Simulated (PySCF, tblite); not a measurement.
# C4H11FGaN: geometry, infrared bands and NMR shifts

What infrared bands and NMR shifts should C4H11FGaN (`CC(C)[N](C)[GaH][F]`) show?

The runs use tblite 0.8.0 and PySCF 2.14.0, with density-fitted response routines of our own; the level of theory stands in each step. All values are computed, except where a source is named. Atoms count from 0, in the outputs and in this text.

## Step 1: The starting structure

18 atoms, charge 0, multiplicity 1; geometry from: force field or distance geometry start.

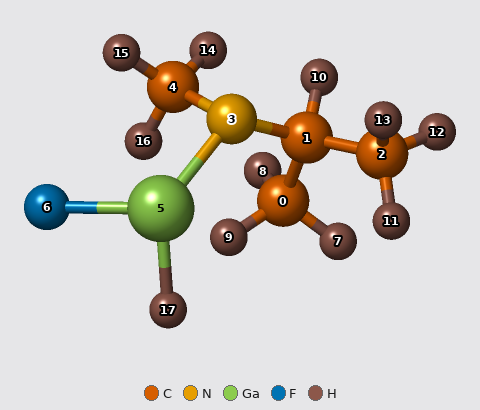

The starting geometry (carbon orange, nitrogen amber, gallium green, fluorine blue, hydrogen brown), atoms numbered.

## Step 2: Relaxing the molecule with GFN2-xTB

The job: settings as JSON, then the geometry in Å.

```
{"job": {"kind": "relax", "xc": "GFN2-xTB", "basis": "xTB"}, "charge": 0, "multiplicity": 1}
C     -0.500100     0.243400    -1.570900
C     -0.832400    -0.328500    -0.251200
C     -2.000300     0.226000     0.475600
N      0.402400    -0.336700     0.550900
C      1.296200    -1.191900    -0.241200
Ga     1.562400     1.218900     0.605900
F      3.347000     0.901300    -0.157500
H     -1.386900     0.795300    -1.947900
H     -0.212700    -0.549200    -2.290000
H      0.382600     0.907600    -1.478200
H     -1.056100    -1.423800    -0.418500
H     -2.139600     1.310300     0.293700
H     -2.906400    -0.311800     0.050200
H     -1.976300     0.076000     1.579800
H      0.702400    -1.987700    -0.682800
H      2.141100    -1.531800     0.392500
H      1.743600    -0.577500    -1.059800
H      1.424400     2.566500    -0.392000
```

The run is started by

```
$ OMP_NUM_THREADS=1 python probes_run.py task.json out
```

One launch serves the whole session: the jobs run in the order shown.

The log of the run:

```text
step      E/eV     max force
  0    -626.68026    2.407
  1    -626.96720    1.363
  2    -627.10557    0.890
  3    -627.23654    0.913
  4    -627.30904    0.829
  5    -627.39013    1.054
  6    -627.48684    1.030
  7    -627.59238    1.174
  8    -627.66869    0.851
  9    -627.73987    0.730
 10    -627.79303    0.756
 11    -627.85860    0.921
 12    -627.94003    0.793
 13    -628.00815    0.786
 14    -628.05776    0.547
 15    -628.09993    0.448
 16    -628.14118    0.426
 17    -628.18071    0.575
 18    -628.22195    0.542
 19    -628.26896    0.528
 20    -628.30920    0.396
 21    -628.34003    0.344
 22    -628.36416    0.317
 23    -628.37790    0.291
 24    -628.38209    0.368
 25    -628.39137    0.163
 26    -628.39566    0.117
 27    -628.39959    0.134
 28    -628.40273    0.154
 29    -628.40669    0.163
 30    -628.41173    0.153
 31    -628.41893    0.165
 32    -628.42605    0.155
 33    -628.43173    0.159
 34    -628.43601    0.136
 35    -628.43965    0.137
 36    -628.44396    0.149
 37    -628.44937    0.145
 38    -628.45480    0.154
 39    -628.45946    0.151
 40    -628.46373    0.143
 41    -628.46892    0.186
 42    -628.47580    0.206
 43    -628.48237    0.165
 44    -628.48756    0.165
 45    -628.49159    0.154
 46    -628.49412    0.180
 47    -628.49692    0.149
 48    -628.49966    0.084
 49    -628.50046    0.073
 50    -628.50116    0.067
 51    -628.50197    0.058
 52    -628.50301    0.066
 53    -628.50401    0.061
 54    -628.50478    0.063
 55    -628.50533    0.047
 56    -628.50583    0.050
 57    -628.50632    0.059
 58    -628.50675    0.058
 59    -628.50713    0.049
 60    -628.50751    0.050
 61    -628.50796    0.050
 62    -628.50852    0.066
 63    -628.50914    0.076
 64    -628.50968    0.061
 65    -628.51015    0.050
 66    -628.51060    0.057
 67    -628.51105    0.075
 68    -628.51148    0.080
 69    -628.51186    0.056
 70    -628.51209    0.027
 71    -628.51221    0.026
 72    -628.51227    0.018
 73    -628.51233    0.018
 74    -628.51239    0.019
 75    -628.51246    0.019
 76    -628.51251    0.016
 77    -628.51254    0.013
 78    -628.51257    0.011
 79    -628.51260    0.009
```

Relaxation path: (not every step is listed)

```
step  energy from step 0 (eV)  largest force (eV/Å)
   0                   0.0000                2.4074
   1                  -0.2869                1.3631
   2                  -0.4253                0.8899
   3                  -0.5563                0.9132
   4                  -0.6288                0.8286
   5                  -0.7099                1.0535
   6                  -0.8066                1.0298
   7                  -0.9121                1.1739
   8                  -0.9884                0.8510
  14                  -1.3775                0.5472
  20                  -1.6289                0.3964
  26                  -1.7154                0.1174
  32                  -1.7458                0.1553
  38                  -1.7745                0.1537
  44                  -1.8073                0.1646
  50                  -1.8209                0.0673
  56                  -1.8256                0.0500
  62                  -1.8283                0.0661
  68                  -1.8312                0.0802
  74                  -1.8321                0.0193
  75                  -1.8322                0.0192
  76                  -1.8323                0.0163
  77                  -1.8323                0.0127
  78                  -1.8323                0.0112
  79                  -1.8323                0.0092
```

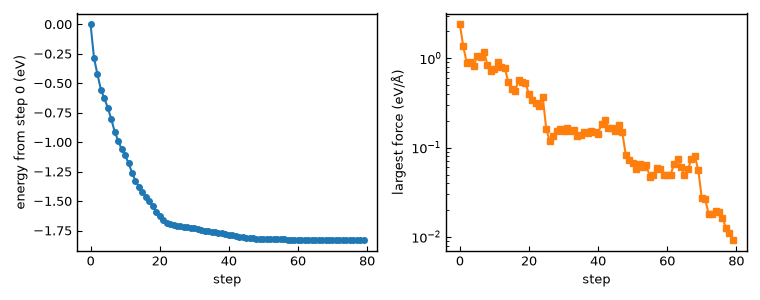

Energy and force, step by step.

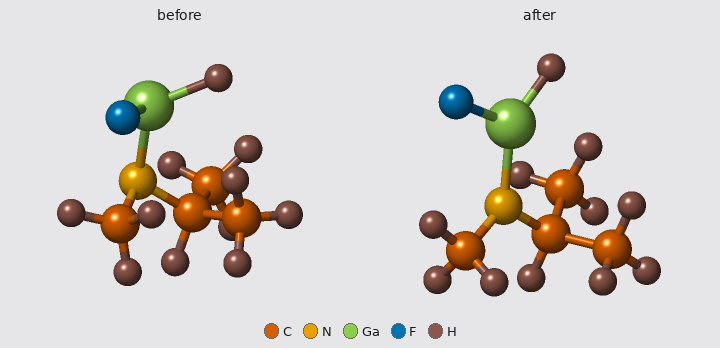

Before and after, at one scale.

Close pairs (by a distance rule), those that changed most:

```
   bond  before (Å)  after (Å)  change (Å)
 Ga5–F6       1.967      1.748      -0.218
Ga5–H17       1.683      1.531      -0.151
 N3–Ga5       1.941      1.850      -0.092
  C0–C1       1.476      1.530      +0.054
 C2–H12       1.136      1.087      -0.049
  C1–C2       1.483      1.525      +0.042
 C1–H10       1.130      1.099      -0.031
 C2–H13       1.115      1.089      -0.025
```

The final coordinates are the input of the step that follows.

## Step 3: Harmonic vibrations with GFN2-xTB

The job: settings as JSON, then the geometry in Å.

```
{"job": {"kind": "ir", "xc": "GFN2-xTB", "basis": "xTB"}, "charge": 0, "multiplicity": 1}
C     -0.840246     0.167930    -1.914046
C     -0.751665    -0.340641    -0.473308
C     -1.648327     0.491079     0.438443
N      0.609248    -0.305965     0.040430
C      1.426826    -1.460225    -0.304576
Ga     1.439868     1.285784     0.485001
F      3.148280     1.163533     0.836032
H     -1.862187     0.119463    -2.281818
H     -0.207083    -0.426369    -2.569026
H     -0.497780     1.205811    -1.947233
H     -1.087060    -1.387113    -0.446506
H     -1.383439     1.546397     0.349265
H     -2.694596     0.368034     0.170518
H     -1.508137     0.180001     1.473077
H      1.013464    -2.365561     0.153748
H      2.435782    -1.306585     0.087871
H      1.496904    -1.624081    -1.386810
H      0.901390     2.694824     0.747762
```

The log of the run:

```text
mode    cm-1     km/mol
  1      12.1      1.79
  2      47.6      2.46
  3     116.7      9.32
  4     125.4      9.89
  5     158.2      8.94
  6     206.4      1.25
  7     218.2      8.55
  8     226.4      2.26
  9     276.1     11.82
 10     296.9     53.33
 11     360.9      7.42
 12     384.8      6.71
 13     462.1     69.98
 14     488.9     34.28
 15     518.6     21.16
 16     551.9    100.09
 17     866.0      6.01
 18     934.6      2.41
 19     944.6     14.32
 20     966.6      4.12
 21    1081.6     10.60
 22    1096.0      0.52
 23    1113.8     16.27
 24    1129.3     16.58
 25    1181.8     27.27
 26    1195.5     39.32
 27    1303.7     12.22
 28    1318.9     19.26
 29    1383.5      8.09
 30    1398.0      5.64
 31    1411.0      0.40
 32    1464.2      8.73
 33    1466.7      3.00
 34    1473.0      3.91
 35    1480.8      2.09
 36    1487.8      9.64
 37    1494.1      5.96
 38    1745.1    365.05
 39    2875.0     58.15
 40    2887.6     56.29
 41    2921.5     70.98
 42    2953.5      7.45
 43    2955.9     44.91
 44    2976.9     58.85
 45    3007.9     25.05
 46    3030.8     19.80
 47    3034.7     14.26
 48    3038.8     55.06
```

The strongest bands and the atoms that carry them (share of the mass-weighted mode):

```
cm⁻¹  km/mol               atoms
 462    70.0   F6 60 %, Ga5 15 %
 552   100.1            H17 86 %
1745   365.1            H17 98 %
2875    58.1            H10 92 %
2888    56.3  H16 75 %, H14 16 %
2922    71.0  H14 77 %, H16 17 %
2977    58.9            H11 90 %
3039    55.1   H12 70 %, H7 24 %
```

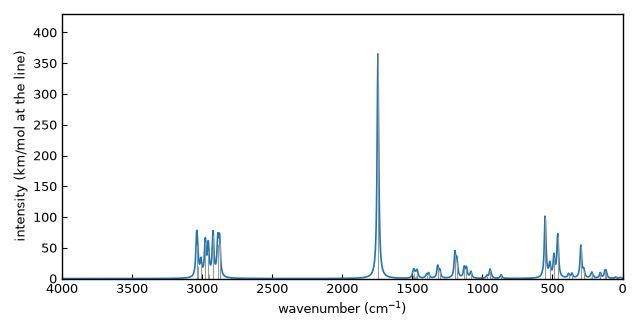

The infrared spectrum from these modes, unscaled. Lines are broadened to a width of 14 cm⁻¹ (Lorentzian).

## Step 4: Nuclear shieldings: PBE0/pcSseg-1

Settings changed since step 3:

```diff
@@ -1,2 +1,2 @@
-{"job": {"kind": "ir", "xc": "GFN2-xTB", "basis": "xTB"}, "charge": 0, "multiplicity": 1}
+{"job": {"kind": "nmr", "xc": "PBE0", "basis": "pcSseg-1"}, "charge": 0, "multiplicity": 1}
 C     -0.840246     0.167930    -1.914046
```

With the program's defaults for keys left out, this is: GIAO PBE0/pcSseg-1 NMR shielding, non-relativistic, gas phase.

The log of the run:

```text
coarse grid: 65752 points
cycle   1  E = -2237.5311736564  dE = -6.735e-02  |g| = 1.197e+00  |ddm| = 3.738e+00
cycle   2  E = -2237.2367653668  dE =  2.944e-01  |g| = 1.821e+00  |ddm| = 1.677e+00
cycle   3  E = -2237.6922861823  dE = -4.555e-01  |g| = 2.415e-01  |ddm| = 1.174e+00
cycle   4  E = -2237.7012486624  dE = -8.962e-03  |g| = 6.933e-02  |ddm| = 1.643e-01
cycle   5  E = -2237.7018500094  dE = -6.013e-04  |g| = 1.077e-02  |ddm| = 4.640e-02
cycle   6  E = -2237.7018643885  dE = -1.438e-05  |g| = 5.925e-03  |ddm| = 1.286e-02
cycle   7  E = -2237.7018715639  dE = -7.175e-06  |g| = 1.613e-03  |ddm| = 5.302e-03
final grid: 139816 points
cycle   8  E = -2237.7018009603  dE =  8.038e-07  |g| = 2.779e-03  |ddm| = 4.023e-03
cycle   9  E = -2237.7017975060  dE =  3.454e-06  |g| = 5.023e-03  |ddm| = 5.456e-03
cycle  10  E = -2237.7018024315  dE = -4.926e-06  |g| = 2.886e-04  |ddm| = 3.638e-03
cycle  11  E = -2237.7018024490  dE = -1.750e-08  |g| = 3.778e-05  |ddm| = 2.499e-04
cycle  12  E = -2237.7018024493  dE = -2.565e-10  |g| = 1.053e-05  |ddm| = 3.296e-05
converged SCF energy = -2237.7018024493

GIAO shielding tensors (ppm)
atom      isotropic    diamagn.    paramagn.     s11        s22        s33       span
  0 C      154.783     249.134     -94.351    117.836    161.920    184.593     66.757
  1 C      128.451     243.149    -114.699    109.324    116.593    159.435     50.110
  2 C      156.530     249.866     -93.336    132.992    153.536    183.062     50.070
  3 N      140.255     330.818    -190.563     41.879    172.735    206.150    164.271
  4 C      145.577     244.320     -98.743    120.850    132.951    182.932     62.082
  5 Ga    1436.057    2641.715   -1205.659   1308.639   1315.432   1684.099    375.460
  6 F      339.010     477.328    -138.318    204.156    366.076    446.799    242.643
  7 H       30.308      29.968       0.340     25.917     27.433     37.575     11.657
  8 H       29.457      30.766      -1.309     25.231     28.312     34.828      9.597
  9 H       31.424      31.431      -0.007     28.325     30.877     35.070      6.745
 10 H       29.028      32.706      -3.678     25.887     27.602     33.594      7.707
 11 H       30.332      32.025      -1.693     26.425     30.711     33.860      7.435
 12 H       30.324      30.355      -0.031     25.859     27.722     37.393     11.534
 13 H       30.284      31.472      -1.188     26.613     28.292     35.947      9.334
 14 H       29.016      29.800      -0.783     24.097     26.544     36.409     12.311
 15 H       27.877      29.475      -1.598     22.131     28.028     33.473     11.342
 16 H       28.660      29.809      -1.149     23.706     26.747     35.527     11.822
 17 H       25.985      28.732      -2.747     18.883     21.543     37.527     18.644
```

It took 85 s on 1 thread of Arm Neoverse N1, shared host; peak memory 0.83 GiB.

The references, computed at this level on geometries of the same kind, shield at (ppm): 1H TMS 31.72, 13C TMS 186.9, 19F CFCl3 170.9, 15N NH3 267.7. Their shielding less the atom's gives the shift. The references are single molecules in the gas phase, so shifts against H2O, NH3, PH3, H3PO4 or CFCl3 are not on the usual liquid scales and can be off by tens of ppm. Atoms listed in one row are averaged.

```
                    atoms                              environment  σ (ppm)  δ (ppm)
                       C1                       sp3 CH bonded to N    128.5     58.5
                       C4                methyl carbon bonded to N    145.6     41.3
                   C0, C2                            methyl carbon    155.7     31.3
                      H17          hydrogen on a Ga bonded to F, N    25.98     5.73
            H14, H15, H16  hydrogen on a methyl carbon bonded to N    28.52     3.20
                      H10        hydrogen on an sp3 CH bonded to N    29.03     2.69
H7, H8, H9, H11, H12, H13              hydrogen on a methyl carbon    30.35     1.36
                       N3               nitrogen bonded to 2 C, Ga    140.3    127.5
                      Ga5                     Ga bonded to F, N, H     1436        –
                       F6                    fluorine bonded to Ga    339.0   -168.1
```

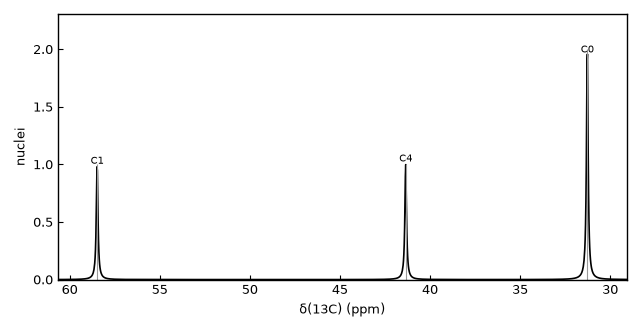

13C lines at the computed shifts, without couplings. Lines are broadened to a width of 0.11 ppm (Lorentzian).

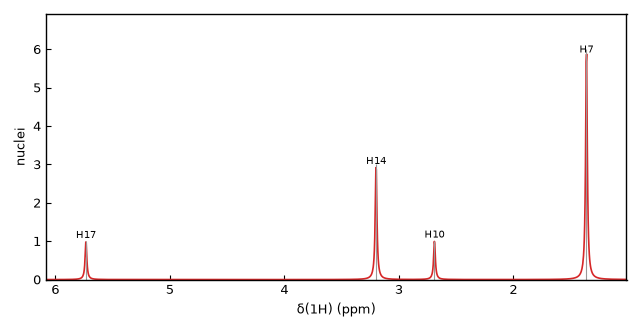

1H lines at the computed shifts, without couplings. Lines are broadened to a width of 0.02 ppm (Lorentzian).

Charges from the same density, by scheme (e):

```
 atoms  Mulliken    IAO  Hirshfeld  ESP fit
C0, C2     -0.22  -0.42      -0.12    -0.52
    C1     -0.12   0.02       0.02     0.39
    N3     -0.87  -0.46      -0.19    -0.44
    C4     -0.06  -0.29      -0.08    -0.33
   Ga5      0.92   0.88       0.53     0.89
    F6     -0.51  -0.54      -0.32    -0.45
```

IAO charges:

C0 -0.42; C1 0.02; C2 -0.42; N3 -0.46; C4 -0.29; Ga5 0.88; F6 -0.54; H7 0.14; H8 0.14; H9 0.13; H10 0.13; H11 0.13; H12 0.14; H13 0.15; H14 0.13; H15 0.15; H16 0.12; H17 -0.14

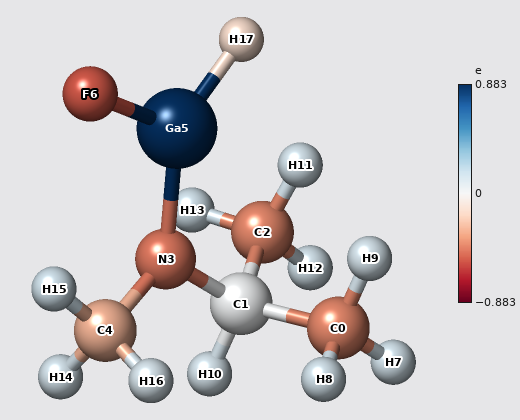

IAO charges, as colours on the atoms.

Mayer bond orders: C0–C1 1.02, C1–C2 1.04, C1–N3 0.91, N3–C4 0.96, N3–Ga5 0.89, Ga5–F6 0.81.

Orbitals, density, ELF and potential are computed afterwards from the orbital file.

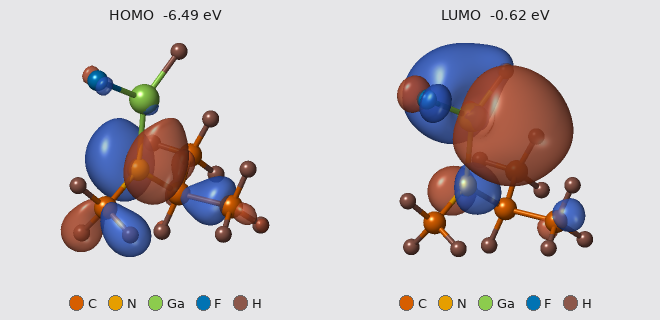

PBE0/pcSseg-1 orbitals near the gap, drawn at the value that encloses 70 % of each; the two colours are the two signs.

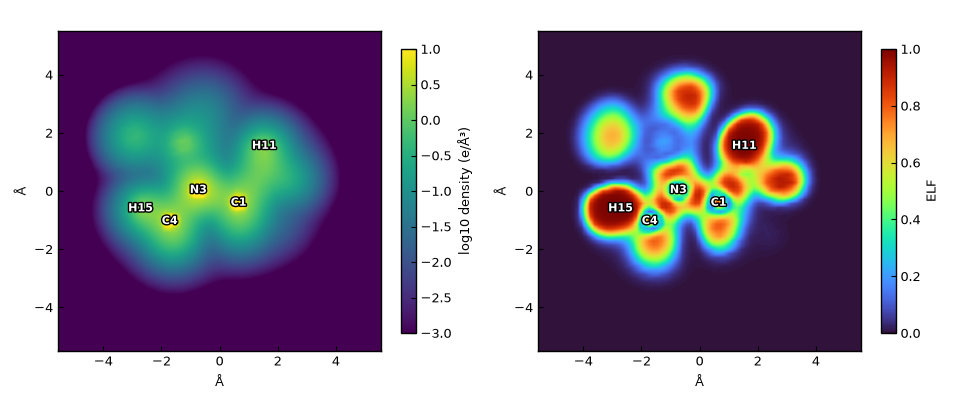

Density (left) and ELF (right) in a plane through or near 5 of the atoms.

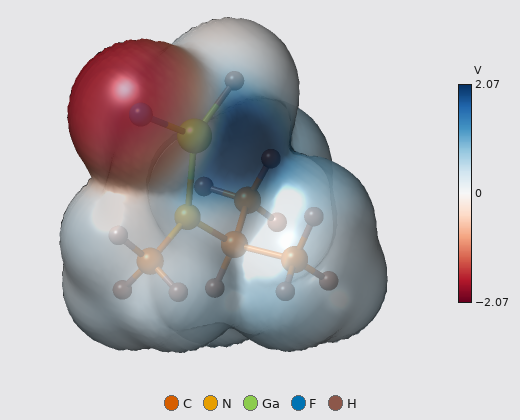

The potential that a unit positive charge feels on the 0.002 e/bohr³ surface, from -1.66 V near F6 to 2.07 V near Ga5.

## Step 5: Results

```
                                                               quantity                       value
                              strongest single infrared mode (GFN2-xTB)       1745 cm⁻¹, 365 km/mol
                                           zero-point energy (GFN2-xTB)               88.7 kcal/mol
13C shifts against TMS (PBE0/pcSseg-1, means over atoms taken as alike)        58.5, 41.3, 31.3 ppm
 1H shifts against TMS (PBE0/pcSseg-1, means over atoms taken as alike)  5.73, 3.20, 2.69, 1.36 ppm
                                 15N shifts against NH3 (PBE0/pcSseg-1)                   127.5 ppm
                               19F shifts against CFCl3 (PBE0/pcSseg-1)                  -168.1 ppm
                                       shieldings of Ga (PBE0/pcSseg-1)              Ga5 1436.1 ppm
                                  surface potential, least and greatest          -1.66 V and 2.07 V
```

Relaxing lowered the energy by 1.832 eV in 79 steps; the close pair that moved most is Ga5–F6, from 1.967 to 1.748 Å. All 48 modes are real, so the xTB geometry is a minimum. The strongest single mode, at 1745 cm⁻¹, moves mainly H17. GFN2-xTB is a fitted tight-binding method: band positions and strengths are rough. Its intensities can rank the bands wrongly. The most deshielded carbon is C1 (sp3 CH bonded to N), at 58.5 ppm: deshielded by the electronegative neighbour. At PBE0/pcSseg-1: The largest span, 375 ppm, is at Ga5, where the paramagnetic term is -1206 ppm. At PBE0/pcSseg-1, counted by nearest atom on the grid, the HOMO lies on N3 60 %; Ga5 7 %, the LUMO on Ga5 44 %; H17 18 %. Spin-orbit coupling is left out, which matters for shieldings and couplings at and beside the heavy atoms.
